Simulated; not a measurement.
C₂H₄INO: several calculations on one system

### Relaxation

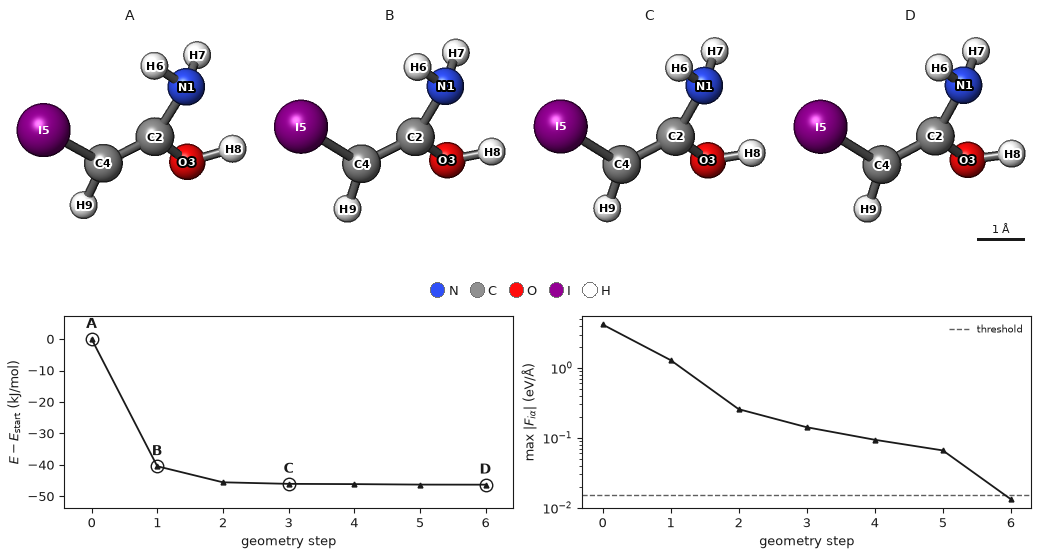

Frames of a relaxation of C2H4INO, marked on the history of the run. A ball-and-stick model, seen at a tilt.

The run was meant to prepare an end point of a later path (torsion) calculation, from a guessed geometry; whether the relaxed structure still is that end point isn't judged here.

Method: RKS r2SCAN-D4/def2-SVP. Settings: no spin polarisation; force threshold 0.015 eV/Å; at most 40 steps.

Describe the path.

Answer. The largest move after the best rigid fit is that of H9, 0.15 Å. By element the largest moves are H 0.15 Å, I 0.12 Å, N 0.07 Å, O 0.07 Å, C 0.05 Å. Near-neighbour distances that change, for instance: N1–H6 1.092 → 1.018 Å, C4–H9 1.149 → 1.089 Å, O3–H8 1.027 → 0.970 Å, C2–C4 1.297 → 1.351 Å. Bond angles that change, for instance: C2–N1–H6 106.0° → 113.8°, C2–O3–H8 103.4° → 107.0°, H6–N1–H7 108.2° → 111.4°. After 6 geometry steps the energy has fallen by 46.3 kJ/mol. Largest force component: 4.2 eV/Å at the start, 0.013 eV/Å at the end. Cost: 29 s on 2 threads of Arm Neoverse V1 (shared host), peak memory 0.17 GiB. From step 0 to 1: H9 moves most (0.13 Å), energy −40.4 kJ/mol. From step 1 to 3: H6 moves most (0.05 Å), energy −5.60 kJ/mol. From step 3 to 6: H7 moves most (0.03 Å), energy −0.26 kJ/mol.

```tsv
step	E − E(0), kJ/mol	largest force component, eV/Å
0	0.00	4.1755
1	-40.43	1.2918
2	-45.54	0.2571
3	-46.03	0.1419
4	-46.11	0.0939
5	-46.27	0.0661
6	-46.29	0.0133
```

### Relaxation

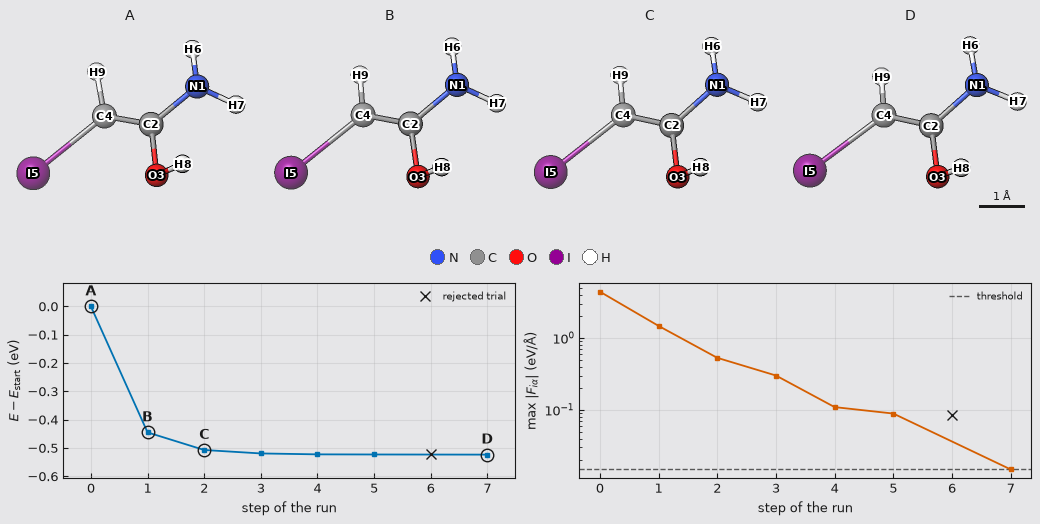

Frames of a relaxation of C$_{2}$H$_{4}$INO, marked on the history of the run. Style: ball-and-stick. Shown at a tilt.

The run was meant to prepare an end point of a later path (torsion) calculation, from a guessed geometry; whether the relaxed structure still is that end point isn't judged here.

All numbers below come from RKS r2SCAN-D4/def2-SVP.

Input
```yaml
crystal:
  periodic: [false, false, false]
  atoms:
    - { symbol: "N", position_ang: [0.655, -0.2641, -1.026] }
    - { symbol: C, position_ang: [0.1024, -0.1718, 0.232] }
    - { symbol: O, position_ang: [0.5739, -1.1424, 1.0355] }
    - { symbol: C, position_ang: [-0.6938, 0.7234, 0.7295] }
    - { symbol: I, position_ang: [-1.24379, 0.86971, 2.7194] }
    - { symbol: H, position_ang: [0.1283, 0.4686, -1.6411] }
    - { symbol: H, position_ang: [0.5294, -1.1492, -1.4297] }
    - { symbol: H, position_ang: [1.4729, -1.3922, 0.6054] }
    - { symbol: H, position_ang: [-1.04929, 1.61291, 0.09448] }
basis:
  gaussian: { orbitals: def2-SVP }
hamiltonian:
  xc: r2scan
  dispersion: d4
relax:
  f_tol: 0.015
  max_steps: 40
```

Command:
```bash
dft run input.yaml --threads 2 --pin off --max-ram 3072MiB --backend cpu --events-out ev --progress --plain --runs-dir out
```

> Describe the path.

Over 6 accepted moves (7 points after the start) the energy falls by 0.523 eV. The largest force component goes from 4.4 to 0.015 eV/Å. The line search rejected the trial step at point 6 of the run, counted from 0. H9 moves most after the best rigid fit: 0.22 Å. By element the largest moves are H 0.22 Å, I 0.12 Å, O 0.06 Å, N 0.05 Å, C 0.05 Å. Some distances before and after: N1–H6 1.092 → 1.016 Å, C4–H9 1.149 → 1.090 Å, O3–H8 1.027 → 0.970 Å, C2–C4 1.297 → 1.350 Å. Bond angles that change, for instance: C2–N1–H6 106.0° → 113.5°, N1–C2–C4 130.0° → 124.1°, C2–O3–H8 103.4° → 107.3°. From step 0 to 1: H9 moves most (0.16 Å), energy −0.445 eV. From step 1 to 2: C2 moves most (0.06 Å), energy −0.062 eV. From step 2 to 7: H9 moves most (0.06 Å), energy −0.016 eV.

| step | E − E(0), eV | largest force component, eV/Å | note |
| --- | --- | --- | --- |
| 0 | 0.0000 | 4.3973 |  |
| 1 | -0.4447 | 1.4697 |  |
| 2 | -0.5069 | 0.5292 |  |
| 3 | -0.5190 | 0.3003 |  |
| 4 | -0.5223 | 0.1093 |  |
| 5 | -0.5227 | 0.0889 |  |
| 6 | -0.5221 | 0.0846 | rejected |
| 7 | -0.5232 | 0.0149 |  |

### Path

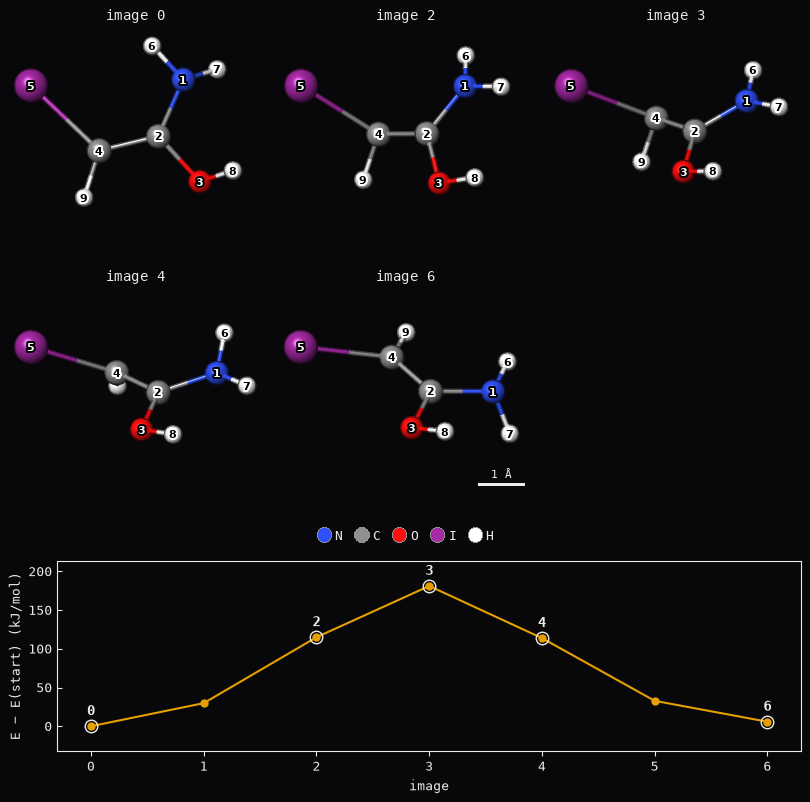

A search for the minimum-energy path of C2H4INO by the nudged elastic band. Images are numbered from 0 (start) to 6 (end). A ball-and-stick model, seen face on.

These are results of RKS r2SCAN-D4/def2-SVP, not measurements. Run with 5 movable images; climbing image; force threshold 0.05 eV/Å; iteration limit 60; starting path by image-dependent pair potential.

### Describe the mechanism and the energy profile.

The motion is a rotation about the C2–C4 bond by about 180°. No bond forms or breaks between the ends. Among the angles between lasting bonds that change up to the highest image: C2–C4–I5 122.9° → 103.2°, I5–C4–H9 115.8° → 101.2°. The energy climbs by 181.1 kJ/mol to image 3 and then falls by 175.3 kJ/mol, so the end point sits at +5.8 kJ/mol. The band converged in 17 iterations. The largest component of the band force went from 2 to 0.026 eV/Å. The climbing image converged on the top of the path. Its vibrational analysis gives one imaginary mode (357i cm⁻¹), as a transition state must have.
